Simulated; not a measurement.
**Sr3Re: one candidate structure**

Aim: relax Sr3Re from this start, Ni3Sn (D0_19) type (P6_3/mmc, No. 194), and see where it ends.

Program: an electronic-structure code. Level of theory: DFT PBE, scalar-relativistic, plane waves, PAW. These are calculated values, not measurements.

### Step 1. Starting point

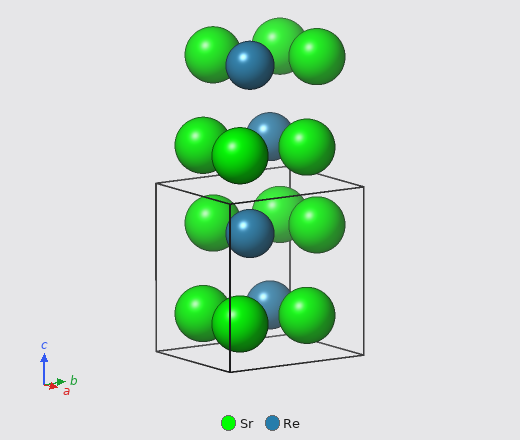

Start, viewed slightly off an axis; strontium green, rhenium blue. 1×1×2 cells are drawn.

Coordinates:

```cif
data_structure
_symmetry_space_group_name_H-M 'P 1'
_symmetry_Int_Tables_number 1
_cell_length_a 6.8909
_cell_length_b 6.8909
_cell_length_c 5.5310
_cell_angle_alpha 90.000
_cell_angle_beta 90.000
_cell_angle_gamma 120.000
_cell_volume 227.45
loop_
_atom_site_label
_atom_site_type_symbol
_atom_site_fract_x
_atom_site_fract_y
_atom_site_fract_z
_atom_site_occupancy
Sr1 Sr 0.83300 0.66600 0.25000 1
Sr2 Sr 0.16700 0.83300 0.75000 1
Sr3 Sr 0.33400 0.16700 0.25000 1
Sr4 Sr 0.16700 0.33400 0.75000 1
Sr5 Sr 0.83300 0.16700 0.25000 1
Sr6 Sr 0.66600 0.83300 0.75000 1
Re1 Re 0.33333 0.66667 0.25000 1
Re2 Re 0.66667 0.33333 0.75000 1
```

### Step 2. Quick check of gap, pressure and forces

Input file input.yaml:

```yaml
crystal:
  lattice:
    - [6.8909001207, 0.0, 0.0]
    - [-3.4454500604, 5.9676945595, 0.0]
    - [0.0, 0.0, 5.5310105598]
  atoms:
    - { symbol: Sr, position: [0.833, 0.666, 0.25] }
    - { symbol: Sr, position: [0.167, 0.833, 0.75] }
    - { symbol: Sr, position: [0.334, 0.167, 0.25] }
    - { symbol: Sr, position: [0.167, 0.334, 0.75] }
    - { symbol: Sr, position: [0.833, 0.167, 0.25] }
    - { symbol: Sr, position: [0.666, 0.833, 0.75] }
    - { symbol: Re, position: [0.3333333333, 0.6666666667, 0.25] }
    - { symbol: Re, position: [0.6666666667, 0.3333333333, 0.75] }
basis:
  ecutwfc: 420
kpoints:
  mp_grid: { grid: [3, 3, 4] }
hamiltonian:
  xc: pbe
scf:
  occupations: { method: gaussian, width: 0.1 }
  lower_state_search: "off"
output:
  forces: true
  stress: true
  eigenvalues: true
```

On the command line:

```
$ dft run input.yaml --threads 1 --pin off --max-ram 2560MiB --backend cpu --events-out ev --progress --plain --runs-dir out
```

Log (excerpt; [...] marks lines left out):

```text
[...]
SCF converged after 8 iterations
Free energy (F): -42992.589372 eV
[...]
E sigma→0 (E₀):  -42992.555793 eV
Entropy (-TS):   -0.067159 eV (-8.395 meV/atom)
Fermi energy:    10.606865 eV
[...]
--- Forces (eV/Å), atoms counted from 1 ---
  atom   1  Sr     0.00000000    -1.32160141    -0.00000000
  atom   2  Sr     1.14454040    -0.66080071     0.00000000
  atom   3  Sr     1.14454040     0.66080071     0.00000000
  atom   4  Sr    -0.00000000     1.32160141     0.00000000
  atom   5  Sr    -1.14454040     0.66080071    -0.00000000
  atom   6  Sr    -1.14454040    -0.66080071    -0.00000000
  atom   7  Re     0.00000000    -0.00000000    -0.00000000
  atom   8  Re    -0.00000000     0.00000000     0.00000000
[...]
--- Stress (GPa, compression-positive) ---
        3.894577       0.000000       0.000000
        0.000000       3.894577       0.000000
        0.000000       0.000000       4.937086
  P = ⅓ Tr σ = 4.2421 GPa (42.421 kbar)
--- Band table (eV; the first three rows and the last of 9) ---
[...]
```

Wall time 7.9 s (1 thread of Intel Xeon Platinum 8259CL at 2.50GHz (Skylake/Cascade Lake), shared host); peak memory 0.53 GiB.

Read-out: pressure 4.2 GPa, largest force 1.32 eV/Å, gap on this mesh none (metal). Stress or forces are large, so a loose relaxation on a coarse mesh comes first.

(Part 1 of 3 ends here.)
